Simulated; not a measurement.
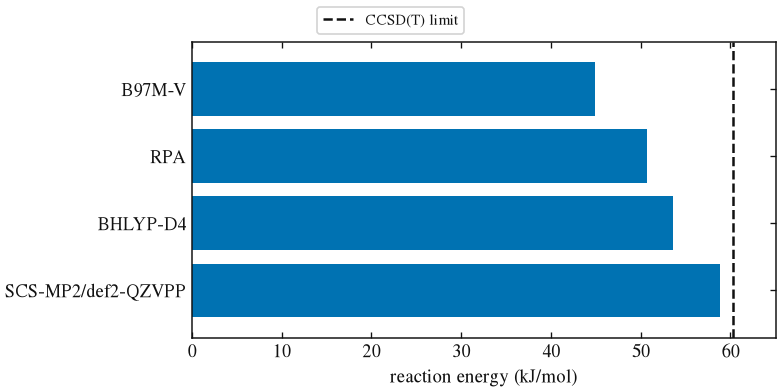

Electronic reaction energy of CH₆SeSn (C[Se][SnH3]) + SiH₄Se ([SiH3][SeH]) → CH₆Se₂Si (C[Se][Se][SiH3]) + SnH₄ ([SnH4]) (SMILES in brackets) at several levels (functionals in def2-TZVPP unless a basis is named), isolated molecules at PBE0-D4 triple-zeta geometries, minima by their frequencies, no zero-point or thermal terms. The line is frozen-core CCSD(T) at the basis limit (MP2 extrapolated from triple and quadruple zeta, plus CCSD(T) less MP2 in a smaller set). RPA holds a correlation term that converges slowly with the basis, so part of the distance to the limit is basis error. The distance of SCS-MP2/def2-QZVPP to the limit includes basis error. Core potentials past Kr. The limit lies 6.7 kJ/mol from CCSD(T)/def2-TZVPP, so the line itself is uncertain by a part of that.

### Which level comes closest to the line (CCSD(T) limit), and which misses most?

Closest SCS-MP2/def2-QZVPP (58.8 kJ/mol), against 60.3 kJ/mol; farthest B97M-V (45.0 kJ/mol).

### What do zero-point energy and temperature add?

Zero-point change −2.4 kJ/mol; at 298.15 K and 1 bar the CCSD(T) limit plus thermal terms gives an enthalpy of reaction of 58.2 and a free energy of 68.6 kJ/mol (harmonic PBE0-D4 modes, ideal gas).

Caveats: no scalar relativity up to krypton; outer-core shells are correlated without core-valence functions, which makes the correlated values less sure; spin-orbit coupling is left out, and with Sn it can shift these values; one conformer of each flexible molecule.
